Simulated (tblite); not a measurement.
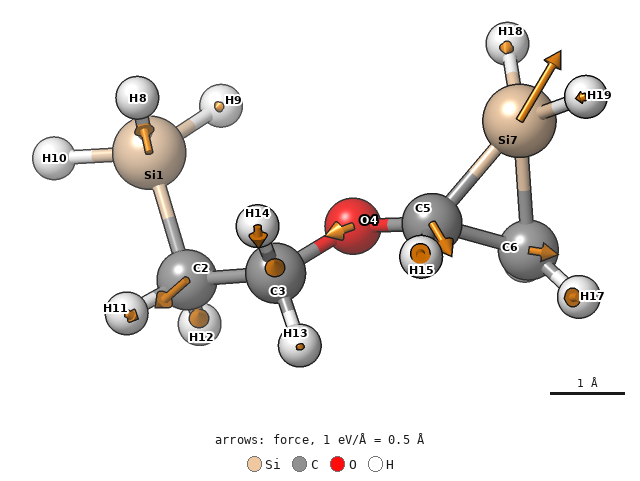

Starting geometry of C4H12OSi2 with the computed forces as orange arrows. Style: ball-and-stick. Shown at a tilt.

All numbers below come from GFN2-xTB geometry optimisation, gas phase in tblite. 

Is this structure relaxed? If not, where do the atoms go?

Answer. It isn't relaxed: the largest force vector, on a Si atom, is 2.28 eV/Å. The final displacements have little in common with the starting forces (cosine between the two patterns 0.10). The atom that moves furthest after the best rigid fit is an H atom (1.65 Å). Largest moves by element: H 1.65 Å, O 1.06 Å, Si 0.65 Å, C 0.52 Å. Some distances before and after: O–Si 3.018 → 2.649 Å, C–Si 1.837 → 1.890 Å, C–Si 1.862 → 1.905 Å, C–C 1.480 → 1.515 Å. Bond angles that change, for instance: C–O–C 107.3° → 114.9°, Si–C–H 114.6° → 121.7°, H–C–H 117.7° → 111.8°. Among other motions, torsion angles change about C–C by about 95°, C–O by about 60°. Over 179 geometry steps the energy falls by 13.3 kcal/mol. The run took 2.4 s on 1 thread of Arm Neoverse N1, on a shared host.
